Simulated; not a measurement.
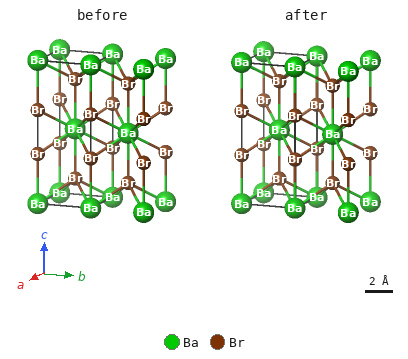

The structure of solid BaBr2 (built on the MoSi2 type) before (left) and after (right) a relaxation, at one scale.

The picture is a ball-and-stick view of the conventional cell (2 times the calculation's cell), repeated 1 × 2 × 1 with one cell outlined, seen slightly off an axis. Lengths and directions refer to the drawn axes.

Case: volume × 0.980.

Level of theory: DFT PBE, scalar-relativistic, plane waves, PAW. (plane-wave cutoff 420 eV; k-point mesh 12 × 12 × 12; occupations gaussian; smearing width 0.05 eV; no spin polarisation; cell relaxed at fixed volume; force threshold 0.01 eV/Å; at most 40 steps)

Describe what moved and what it gained.

The largest moves relative to the cell, 0.023 Å, are those of Br atoms. Ba stays in place. The drawn cell changes at constant volume: a = b 4.247 → 4.277 Å (+0.7 %), c 10.839 → 10.689 Å (−1.4 %). Among the contacts that change: Ba–Br 3.758 → 3.683 Å, Ba–Br 3.432 → 3.450 Å. The space group stays I4/mmm (No. 139). Over 4 accepted moves (5 points after the start) the energy falls by 0.4 meV per atom. Largest force component: 0.051 eV/Å at the start, 0.005 eV/Å at the end. The pressure goes from 0.60 to 0.43 GPa. At 1 point the geometry stayed and the basis and grid were re-selected for the new cell (energy shift of less than 0.05 meV per atom at most each time).

The PBE fixed-volume relaxation behind this (3 atoms in its input) took 54 s of wall time on 2 threads of Arm Neoverse V2, with a peak memory of 0.53 GiB. Launch command: `dft run input.yaml --threads 2 --pin off --max-ram 2662MiB --backend cpu --events-out ev --progress --plain --runs-dir out`. The host was shared with other jobs. The program was a development build.
